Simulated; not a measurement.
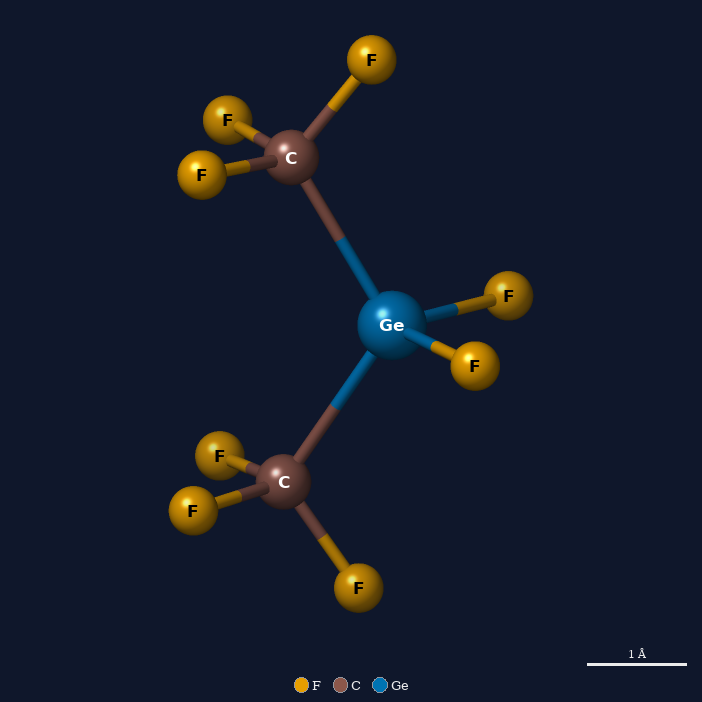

The structure as it stands in the input.

The calculation was set up as follows.

```yaml
crystal:
  periodic: [false, false, false]
  atoms:
    - {symbol: F, position_ang: [-2.192946, -0.289379, -0.773706]}
    - {symbol: C, position_ang: [-1.544324, -0.719023, 0.311380]}
    - {symbol: F, position_ang: [-2.372441, -0.642819, 1.349836]}
    - {symbol: F, position_ang: [-1.227100, -2.002074, 0.122175]}
    - {symbol: Ge, position_ang: [0.112109, 0.375088, 0.617296]}
    - {symbol: F, position_ang: [-0.356302, 1.996260, 0.905590]}
    - {symbol: F, position_ang: [0.876071, -0.187642, 2.042223]}
    - {symbol: C, position_ang: [1.458676, 0.359382, -0.872989]}
    - {symbol: F, position_ang: [1.878967, -0.885896, -1.108289]}
    - {symbol: F, position_ang: [0.915094, 0.831425, -1.997417]}
    - {symbol: F, position_ang: [2.517597, 1.107780, -0.575399]}
basis:
  gaussian: {orbitals: def2-SVP}
hamiltonian: {xc: {name: r2SCAN}}
md: {timestep: 1 fs, n_steps: 20, ensemble: nvt_nose_hoover, temperature: 1500, initial_velocities: maxwell_boltzmann, seed: 977}
```

Command:

```sh
dft run in.yaml --threads 4 --pin off --events-out ev --progress --plain --max-ram 41984MiB --backend cuda --devices 0, --max-vram 37GiB
```

Output (its end):

```
mean field -80292.12635510 eV, -2950.6812195918 hartree, gradient 2.6e-5 eV, S^2 0.000000; 1 other end points of the search recorded, 0 dependent functions left out
the calculation of the forces begins
reference -80292.12636144 eV, -2950.6812198248 hartree; 58, 58 occupied and 114, 114 virtual orbitals, 1851 factors
md step    20: t =    20.00 fs  T =   600.6 K  F+E_penalty+E_count = -80292.12635510 eV  E_kin = 0.698689 eV  conserved = -80291.43701171 eV  (31 SCF iters)
Total energy: -80292.12636144 eV, -2950.6812198248 hartree
Atom 0 at    -2.210314    -0.285730    -0.810584 Å, force     0.675864    -1.275184     0.952786 eV/Å
Atom 1 at    -1.431154    -0.682285     0.223542 Å, force    -4.215813    -1.754654     2.139581 eV/Å
Atom 2 at    -2.170569    -0.503273     1.461505 Å, force     0.648020     0.056454    -2.232477 eV/Å
Atom 3 at    -1.086132    -1.983666     0.288175 Å, force    -0.655781     0.571831    -1.333224 eV/Å
Atom 4 at     0.027668     0.334709     0.527652 Å, force     4.879779     2.375190     2.166521 eV/Å
Atom 5 at    -0.344233     1.972556     0.945484 Å, force    -0.172699    -0.341808    -0.175605 eV/Å
Atom 6 at     0.803327    -0.323702     2.002107 Å, force    -0.845245     0.568952    -1.533815 eV/Å
Atom 7 at     1.468939     0.397166    -0.858124 Å, force    -0.314956     0.100947     0.430872 eV/Å
Atom 8 at     1.777785    -0.974336    -1.011814 Å, force     0.212723     2.367734    -0.456188 eV/Å
Atom 9 at     0.986061     0.961843    -1.985895 Å, force     0.147933    -1.152240     0.000026 eV/Å
Atom 10 at     2.527794     1.171215    -0.535125 Å, force    -0.359825    -1.517223     0.041524 eV/Å
Dipole moment:    -0.122213    -0.121339    -0.433637 e Å
```

Self-consistency was reached.

Time and hardware: the calculation behind this (11 atoms in its input) took 38 s (wall time) on one NVIDIA H100 GPU, with 4 threads of AMD EPYC 7R13. The host and GPU were shared, so the time is rough. The program was a development build.
